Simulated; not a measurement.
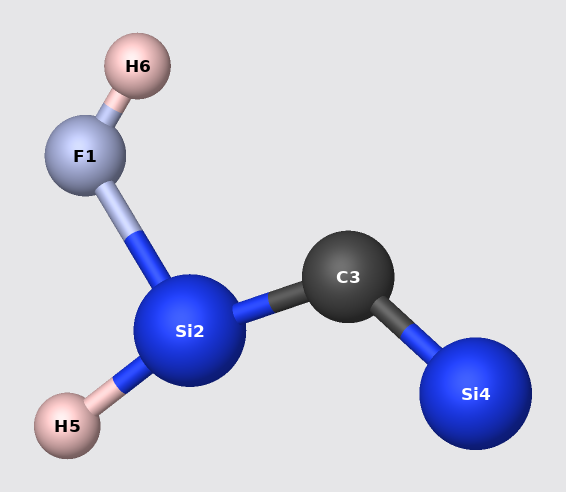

The atoms are numbered. State: charge +1, singlet. The computed structure is the end point of a PBE0-D4/def2-TZVP optimisation. No frequency run is at hand to confirm it as a minimum.

Give the bond lengths.

```tsv
bond	length (Å)
F1–Si2	1.959
F1–H6	0.944
Si2–C3	1.643
Si2–H5	1.470
C3–Si4	1.714
```

Timing: a run of the PBE0-D4/def2-TZVP calculation behind this took 62 s of wall time on 2 threads of Intel Xeon Platinum 8259CL. Shared host; development build.
